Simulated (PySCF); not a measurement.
F₈Si₃ (Si3F8)

The calculation's input:

```
{"job": {"kind": "nmr", "xc": "PBE0", "basis": "pcSseg-1"}, "charge": 0, "multiplicity": 1}
Si     1.658067     0.295809    -1.084998
F      2.558331     1.411055    -0.371564
F      0.737483     1.023670    -2.178229
F      2.632226    -0.726220    -1.837795
Si     0.254513    -0.771550     0.446063
F      1.017055    -0.855969     1.866897
F     -0.008750    -2.271950    -0.090630
Si    -1.816634     0.253319     0.773267
F     -1.589658     1.775033     1.222057
F     -2.638691     0.255557    -0.601255
F     -2.705873    -0.474245     1.887076
```

Command:

```sh
OMP_NUM_THREADS=1 python probes_run.py task.json out
```

Geometry: PBE0-D3(BJ)/def2-SVP.

All numbers below come from PBE0/pcSseg-1, SCF density, gas phase, non-relativistic in PySCF.

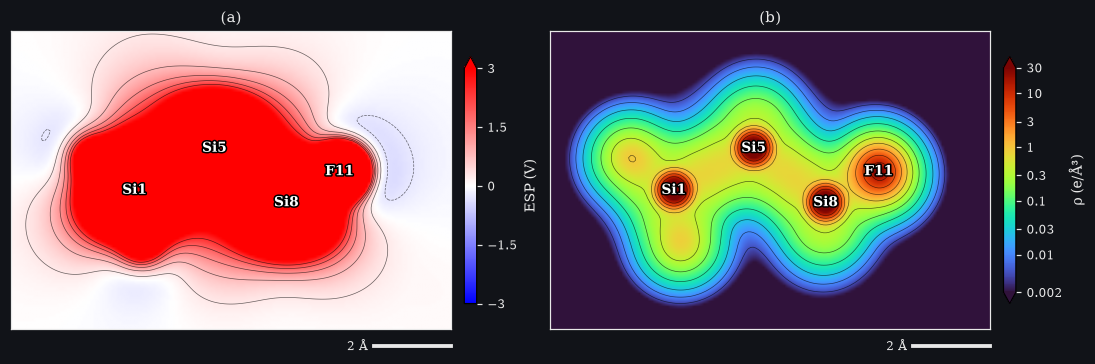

Figure 1. (a) molecular electrostatic potential; (b) electron density on the plane of atoms Si1, Si5 and Si8.

Question: What does the map show?

Answer: The section cuts through Si and F sites. Si–F (1.60 Å): the density is about 1.1 e/Å³ at the midpoint. Si–Si (2.33 Å): ρ at the midpoint is about 0.73 e/Å³. In this plane, outside the dense part of the molecule, the potential is most negative (−0.4 V) near F11.

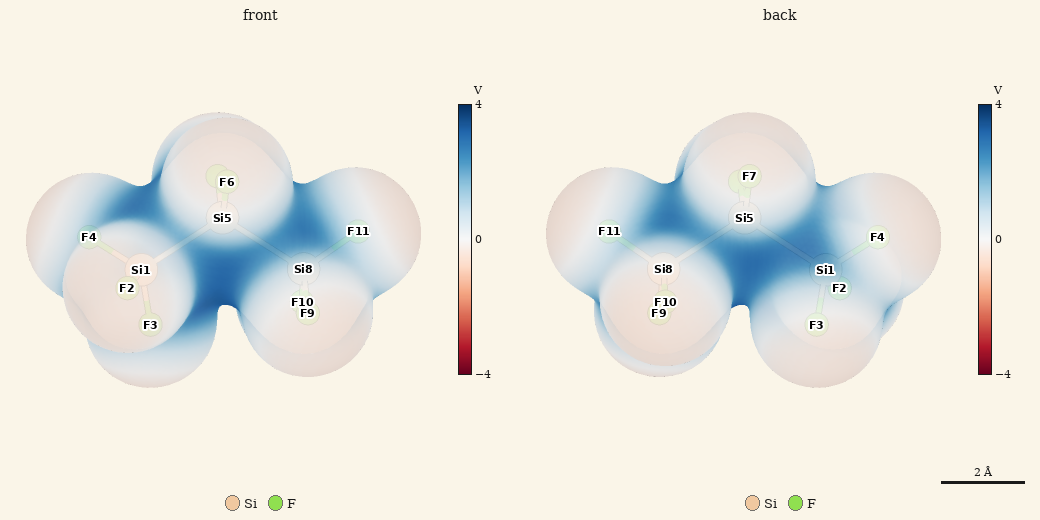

Figure 2. The molecular electrostatic potential painted on the density surface at 0.002 e/bohr³, seen from the front and from behind; red is negative and blue positive.

Question: Describe the electrostatic potential map.

Answer: The most negative region (about −0.4 V, or −9 kcal/mol for a unit charge) lies over the F atoms, the most positive (about +3.3 V, or +76 kcal/mol for a unit charge) over Si1, Si5 and Si8.

Question: What dipole moment does the calculation give?

Answer: Its dipole moment is 0.29 D.

Time and hardware: the PBE0/pcSseg-1 NMR shielding run behind this (11 atoms in its input) took 92 s (wall time) on one thread of AMD EPYC, with a peak memory of 1.2 GiB. The host was shared with other jobs.
